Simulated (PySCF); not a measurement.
C₈H₁₂: spin–spin coupling calculation

System: C₈H₁₂, SMILES C=C=C(C)C1CCC1.
Method: PW91/ANO-RCC-VDZP indirect spin-spin coupling, non-relativistic, IEF-PCM benzene (PySCF 2.14.0).

The geometry comes from this level: GFN2-xTB. It belongs to a series of runs on one base structure; here: solvent benzene; PW91/ANO-RCC-VDZP.

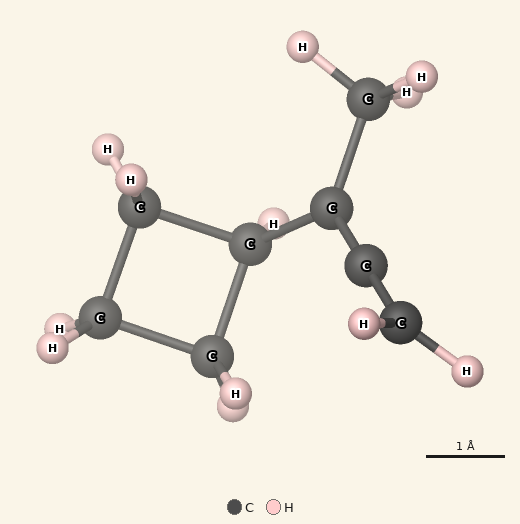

Fig. 1: The structure (ball-and-stick view, seen at a tilt). Bond lengths as drawn: C–C 1.30 to 1.55 Å and C–H 1.08 to 1.09 Å.

### Results in brief

| quantity | value |
| --- | --- |
| outcome | converged |
| total energy | −311.933897 hartree |
| HOMO | −5.56 eV |
| LUMO | −0.30 eV |
| dipole moment | 0.69 D |
| hardware | 1 CPU thread, shared host |
| wall time | 92 s |
| peak memory | 0.84 GiB |

Settings chosen away from the usual ones: solvent benzene; PW91/ANO-RCC-VDZP.

### The input
```
{"job": {"kind": "j", "xc": "PW91", "basis": "ANO-RCC-VDZP", "solvent": "benzene"}, "charge": 0, "multiplicity": 1}
C     -2.089228     1.923542     0.711265
C     -1.550371     0.818829     0.302006
C     -1.011892    -0.290036    -0.110056
C     -1.756062    -1.598288    -0.072487
C      0.402159    -0.373795    -0.610907
C      1.213289     0.926352    -0.748784
C      2.357248     0.288633     0.053084
C      1.438175    -0.885180     0.417400
H     -2.643017     2.570235     0.047480
H     -2.012650     2.248098     1.738350
H     -1.189274    -2.329971     0.502320
H     -1.881103    -1.985688    -1.083561
H     -2.736617    -1.475631     0.379492
H      0.421119    -0.969475    -1.527009
H      0.743974     1.761639    -0.233530
H      1.453651     1.228308    -1.766271
H      2.731267     0.873674     0.890585
H      3.198586    -0.009972    -0.569040
H      1.838602    -1.881074     0.237335
H      1.066995    -0.829524     1.439294
```

The first line tells a small driver script what to run in PySCF; the rest is the geometry in Å.

Launched with:
```bash
OMP_NUM_THREADS=1 python <driver script> task.json out
```

### What the program printed
```
coarse grid: 16128 points
cycle   1  E = -311.8098890763  dE =  7.654e-01  |g| = 6.665e-01  |ddm| = 6.199e+00
cycle   2  E = -311.6721156142  dE =  1.378e-01  |g| = 9.738e-01  |ddm| = 2.250e+00
cycle   3  E = -311.9361567211  dE = -2.640e-01  |g| = 1.267e-01  |ddm| = 1.519e+00
cycle   4  E = -311.9395054891  dE = -3.349e-03  |g| = 6.021e-02  |ddm| = 1.985e-01
cycle   5  E = -311.9403804043  dE = -8.749e-04  |g| = 2.230e-02  |ddm| = 8.390e-02
cycle   6  E = -311.9405046841  dE = -1.243e-04  |g| = 6.552e-03  |ddm| = 3.090e-02
cycle   7  E = -311.9405158428  dE = -1.116e-05  |g| = 1.188e-03  |ddm| = 7.673e-03
cycle   8  E = -311.9405161148  dE = -2.720e-07  |g| = 6.969e-04  |ddm| = 1.995e-03
final grid: 154128 points
cycle   9  E = -311.9338610948  dE = -7.459e-05  |g| = 1.138e-02  |ddm| = 7.874e-02
cycle  10  E = -311.9338209719  dE =  4.012e-05  |g| = 1.652e-02  |ddm| = 3.376e-02
cycle  11  E = -311.9338954400  dE = -7.447e-05  |g| = 2.329e-03  |ddm| = 2.212e-02
cycle  12  E = -311.9338968022  dE = -1.362e-06  |g| = 6.659e-04  |ddm| = 2.967e-03
cycle  13  E = -311.9338969087  dE = -1.065e-07  |g| = 2.005e-04  |ddm| = 8.418e-04
cycle  14  E = -311.9338969198  dE = -1.105e-08  |g| = 3.605e-05  |ddm| = 2.573e-04
cycle  15  E = -311.9338969200  dE = -2.080e-10  |g| = 2.256e-05  |ddm| = 5.625e-05
```

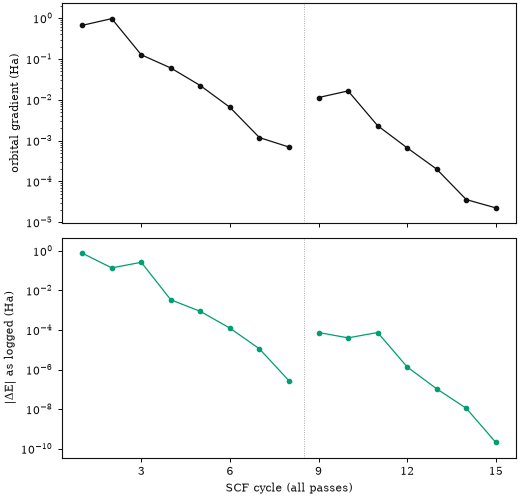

Fig. 2: Convergence of the self-consistent field: orbital gradient and size of the energy change against the SCF cycle. The dotted line marks the change from a coarse to the final integration grid. The first 8 cycles use a coarse grid, the final grid takes over at cycle 9, and the field converges after 15 cycles in all.

```
converged SCF energy = -311.9338969200

Indirect spin-spin couplings (Hz)
  i      j    bonds     total        FC       PSO       DSO        SD
  0 C    1 C    1    224.506   231.908    -7.568     0.166         -
  0 C    2 C    2    -27.111   -26.473    -0.517    -0.122         -
  0 C    3 C    3      4.249     4.150     0.159    -0.060         -
  0 C    4 C    3      3.257     3.218     0.084    -0.045         -
  0 C    5 C    4      0.225     0.202     0.023    -0.000         -
  0 C    7 C    4     -1.184    -1.169     0.025    -0.039         -
  0 C    8 H    1    123.660   122.222     0.814     0.624         -
  0 C    9 H    1    122.092   120.642     0.822     0.627         -
  0 C   10 H    4     -1.530    -1.482     0.252    -0.301         -
  0 C   11 H    4     -1.721    -1.671     0.240    -0.289         -
  0 C   13 H    4     -0.839    -0.776     0.256    -0.319         -
  0 C   14 H    5      0.522     0.431    -0.183     0.274         -
  1 C    2 C    1    297.302   304.133    -7.089     0.258         -
  1 C    3 C    2     -4.287    -4.270    -0.003    -0.014         -
  1 C    4 C    2     -2.919    -2.931    -0.010     0.021         -
  1 C    5 C    3      1.094     1.159    -0.118     0.053         -
  1 C    6 C    4     -0.269    -0.229    -0.016    -0.024         -
  1 C    7 C    3      2.592     2.542     0.064    -0.014         -
  1 C    8 H    2     -0.920     0.744    -1.182    -0.481         -
  1 C    9 H    2     -0.823     0.846    -1.194    -0.475         -
  1 C   10 H    3      6.225     6.370     0.178    -0.323         -
  1 C   11 H    3      5.404     5.561     0.145    -0.302         -
  1 C   12 H    3      6.875     6.967    -0.255     0.163         -
  1 C   13 H    3      5.741     5.852     0.229    -0.340         -
  1 C   15 H    4     -0.184    -0.133     0.060    -0.111         -
  1 C   19 H    4     -0.381    -0.393    -0.107     0.119         -
  2 C    3 C    1     58.823    59.532    -0.949     0.240         -
  2 C    4 C    1     66.832    67.892    -1.371     0.311         -
  2 C    5 C    2      0.206     0.345    -0.172     0.033         -
  2 C    6 C    3      3.916     3.938     0.017    -0.039         -
  2 C    7 C    2     -2.485    -2.286    -0.249     0.050         -
  2 C    8 H    3      7.433     7.502     0.286    -0.355         -
  2 C    9 H    3      7.505     7.574     0.285    -0.354         -
  2 C   10 H    2     -6.256    -6.310     0.048     0.005         -
  2 C   11 H    2     -5.916    -5.985     0.080    -0.011         -
  2 C   12 H    2     -4.576    -4.402    -0.107    -0.067         -
  2 C   13 H    2     -2.307    -2.270    -0.130     0.094         -
  2 C   14 H    3      8.508     8.589    -0.279     0.198         -
  2 C   15 H    3      2.514     2.603     0.103    -0.192         -
  2 C   16 H    4      0.944     1.014     0.115    -0.185         -
  2 C   17 H    4     -0.256    -0.167     0.224    -0.313         -
  2 C   18 H    3      1.769     1.865     0.064    -0.160         -
  2 C   19 H    3      7.027     6.885    -0.175     0.316         -
  3 C    4 C    2      0.052     0.174    -0.153     0.031         -
  3 C    5 C    3      2.079     2.106     0.032    -0.058         -
  3 C    6 C    4     -0.376    -0.392     0.072    -0.057         -
  3 C    7 C    3      0.831     0.839    -0.016     0.009         -
  3 C    8 H    4     -3.505    -3.474     0.186    -0.217         -
  3 C    9 H    4     -3.514    -3.484     0.186    -0.216         -
  3 C   10 H    1     98.396    96.624     1.063     0.709         -
  3 C   11 H    1     97.018    95.253     1.076     0.690         -
  3 C   12 H    1     98.711    97.024     1.009     0.678         -
  3 C   13 H    3      4.711     4.631    -0.038     0.118         -
  3 C   14 H    4     -0.345    -0.276     0.166    -0.236         -
  3 C   15 H    4     -0.217    -0.165     0.194    -0.246         -
  4 C    5 C    1     66.924    66.040     0.626     0.259         -
  4 C    6 C    2      0.222     0.311    -0.150     0.061         -
  4 C    7 C    1     60.310    59.264     0.787     0.258         -
  4 C    8 H    4     -3.099    -3.060     0.138    -0.176         -
  4 C    9 H    4     -3.095    -3.056     0.139    -0.178         -
  4 C   10 H    3      2.828     2.799    -0.121     0.150         -
  4 C   11 H    3      2.315     2.284    -0.063     0.094         -
  4 C   12 H    3      9.245     9.380     0.220    -0.355         -
  4 C   13 H    1    108.805   107.026     0.589     1.189         -
  4 C   14 H    2     -4.791    -5.166     0.382    -0.007         -
  4 C   15 H    2     -1.931    -2.109     0.273    -0.095         -
  4 C   16 H    3      7.766     7.982     0.170    -0.386         -
  4 C   17 H    3      0.863     0.966     0.094    -0.198         -
  4 C   18 H    2     -2.402    -2.608     0.301    -0.095         -
  4 C   19 H    2     -4.323    -4.647     0.344    -0.020         -
  5 C    6 C    1     69.304    68.195     0.893     0.216         -
  5 C    7 C    2      0.422     0.502    -0.126     0.046         -
  5 C    9 H    5      0.296     0.312     0.052    -0.068         -
  5 C   10 H    4     -0.270    -0.205     0.162    -0.227         -
  5 C   11 H    4     -0.236    -0.195     0.141    -0.183         -
  5 C   12 H    4      1.266     1.342     0.205    -0.281         -
  5 C   13 H    2     -1.865    -2.049     0.258    -0.073         -
  5 C   14 H    1    104.280   102.632     0.669     0.978         -
  5 C   15 H    1    103.666   101.931     0.836     0.900         -
  5 C   16 H    2     -2.459    -2.663     0.399    -0.195         -
  5 C   17 H    2     -3.674    -3.895     0.384    -0.163         -
  5 C   18 H    3      8.016     8.231     0.222    -0.437         -
  5 C   19 H    3      0.612     0.726     0.114    -0.229         -
  6 C    7 C    1     70.579    69.560     0.804     0.215         -
  6 C    8 H    6     -0.160    -0.116     0.131    -0.175         -
  6 C   11 H    5      0.228     0.272     0.183    -0.227         -
  6 C   12 H    5     -0.153    -0.096     0.213    -0.270         -
  6 C   13 H    3      0.686     0.774     0.126    -0.214         -
  6 C   14 H    2     -3.792    -4.023     0.365    -0.134         -
  6 C   15 H    2     -2.569    -2.762     0.405    -0.212         -
  6 C   16 H    1    105.725   104.031     0.847     0.846         -
  6 C   17 H    1     99.903    98.158     0.888     0.856         -
  6 C   18 H    2     -2.266    -2.449     0.396    -0.213         -
  6 C   19 H    2     -3.745    -3.969     0.367    -0.143         -
  7 C    8 H    5      3.589     3.642     0.166    -0.220         -
  7 C    9 H    5      3.838     3.859     0.061    -0.082         -
  7 C   10 H    4     -0.678    -0.764    -0.195     0.281         -
  7 C   11 H    4     -0.953    -0.932     0.097    -0.119         -
  7 C   13 H    2     -3.568    -3.794     0.288    -0.062         -
  7 C   14 H    3      0.675     0.804     0.094    -0.223         -
  7 C   15 H    3      7.366     7.580     0.224    -0.439         -
  7 C   16 H    2     -2.484    -2.659     0.375    -0.200         -
  7 C   17 H    2     -3.506    -3.707     0.366    -0.165         -
  7 C   18 H    1    106.353   104.686     0.776     0.891         -
  7 C   19 H    1    106.198   104.567     0.683     0.948         -
  8 H    9 H    2    -15.407   -14.867     2.983    -3.523         -
  8 H   10 H    5      4.519     4.840     0.912    -1.234         -
  8 H   11 H    5      5.764     5.947     0.538    -0.721         -
  8 H   13 H    5      3.689     3.914     0.632    -0.856         -
  8 H   16 H    7     -0.203    -0.069     0.421    -0.555         -
  8 H   18 H    6     -0.225     0.036     0.768    -1.029         -
  8 H   19 H    6     -0.538    -0.325     0.549    -0.761         -
  9 H   10 H    5      5.349     5.543     0.574    -0.769         -
  9 H   11 H    5      4.962     5.281     0.905    -1.224         -
  9 H   13 H    5      3.060     3.400     0.940    -1.281         -
  9 H   15 H    6     -0.214    -0.010     0.626    -0.829         -
  9 H   18 H    6     -0.153     0.054     0.610    -0.818         -
  9 H   19 H    6     -0.262    -0.311    -0.231     0.280         -
 10 H   11 H    2    -19.552   -19.240     2.126    -2.438         -
 10 H   12 H    2    -16.984   -16.614     2.178    -2.548         -
 10 H   13 H    4     -0.760    -0.837    -0.058     0.135         -
 10 H   14 H    5     -0.203     0.026     0.725    -0.955         -
 10 H   16 H    6     -0.153    -0.005     0.513    -0.661         -
 10 H   17 H    6     -0.183    -0.032     0.534    -0.685         -
 10 H   18 H    5      0.393     0.142    -0.779     1.031         -
 10 H   19 H    5      0.451     0.090    -1.015     1.376         -
 11 H   12 H    2    -17.337   -16.961     2.204    -2.580         -
 11 H   13 H    4     -0.614    -1.055    -1.092     1.533         -
 11 H   14 H    5     -0.209     0.023     0.733    -0.965         -
 11 H   16 H    6     -0.207     0.034     0.814    -1.055         -
 11 H   19 H    5     -0.171     0.035     0.690    -0.897         -
 12 H   13 H    4     -0.262     0.091     1.097    -1.450         -
 12 H   14 H    5     -0.306    -0.088     0.677    -0.895         -
 12 H   15 H    5     -0.384    -0.116     0.848    -1.116         -
 12 H   17 H    6     -0.237     0.015     0.836    -1.088         -
 12 H   18 H    5     -0.150     0.077     0.745    -0.972         -
 13 H   14 H    3      7.668     8.268     1.681    -2.281         -
 13 H   15 H    3      8.226     7.998    -0.121     0.348         -
 13 H   16 H    4     -1.903    -1.277     1.567    -2.194         -
 13 H   17 H    4     -0.318    -0.242     0.192    -0.268         -
 13 H   18 H    3      9.000     8.752    -0.122     0.370         -
 13 H   19 H    3      7.298     7.908     1.701    -2.312         -
 14 H   15 H    2    -16.959   -16.705     1.862    -2.116         -
 14 H   16 H    3     10.443    10.238    -0.017     0.223         -
 14 H   17 H    3      8.432     9.071     1.754    -2.393         -
 14 H   18 H    4     -1.720    -1.084     1.578    -2.215         -
 14 H   19 H    4     -0.304    -0.228     0.186    -0.261         -
 15 H   16 H    3      2.809     3.319     1.461    -1.971         -
 15 H   17 H    3     10.215    10.050     0.100     0.065         -
 15 H   18 H    4      1.823     2.248     1.129    -1.554         -
 15 H   19 H    4     -1.664    -1.026     1.605    -2.243         -
 16 H   17 H    2    -16.419   -16.100     2.084    -2.404         -
 16 H   18 H    3      2.839     3.354     1.454    -1.969         -
 16 H   19 H    3     10.322    10.128     0.008     0.186         -
 17 H   18 H    3      9.829     9.665     0.092     0.072         -
 17 H   19 H    3      8.230     8.886     1.774    -2.430         -
 18 H   19 H    2    -16.208   -15.933     1.916    -2.191         -
```
